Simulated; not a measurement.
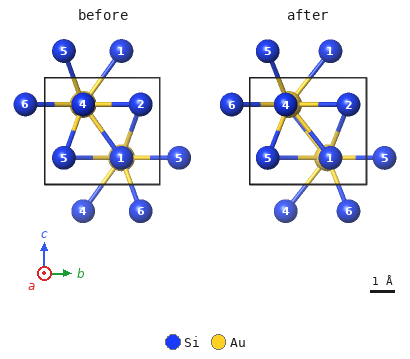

The structure of crystalline Si$_{3}$Au (built on the Ni3Sn (D0_19)_194 type) (coarse preliminary run) before (left) and after (right) a relaxation, at one scale.

A ball-and-stick model of the cell of the calculation, seen along the a axis.

Case: Ni3Sn (D0_19) type (P6_3/mmc, No. 194).

Method: DFT PBE, scalar-relativistic, plane waves, PAW. Settings: plane-wave cutoff 420 eV; k-point mesh 6 × 6 × 4; occupations gaussian; smearing width 0.1 eV; no spin polarisation; cell and atoms relaxed; force threshold 0.04 eV/Å; at most 70 steps.

> Summarise the run.

The largest moves relative to the cell, 0.13 Å, are those of Si atoms. Au stays in place. The volume changes by +2.7 %, with a = b 5.689 → 5.768 Å (+1.4 %), c 4.566 → 4.560 Å (−0.1 %). Among the contacts that change: Au–Si 2.810 → 2.898 Å, Au–Si 2.844 → 2.887 Å. Among the angles between lasting bonds that change: Au–Si–Au 108.7° → 103.7°, Au–Si–Au 179.9° → 175.1°. The space group stays P6_3/mmc (No. 194). Over 3 accepted moves (5 points after the start) the energy falls by 25.8 meV per atom. The largest force component goes from 0.43 to 0.011 eV/Å. Pressure: 1.84 GPa at the start and −0.09 GPa at the end. The line search rejected the trial step at point 2 of the run, counted from 0. At 1 point the geometry stayed and the basis and grid were re-selected for the new cell (energy shift of 0.1 meV per atom at most each time). Cost: 34 s on 1 thread of Arm Neoverse V2 (shared host), peak memory 0.41 GiB.
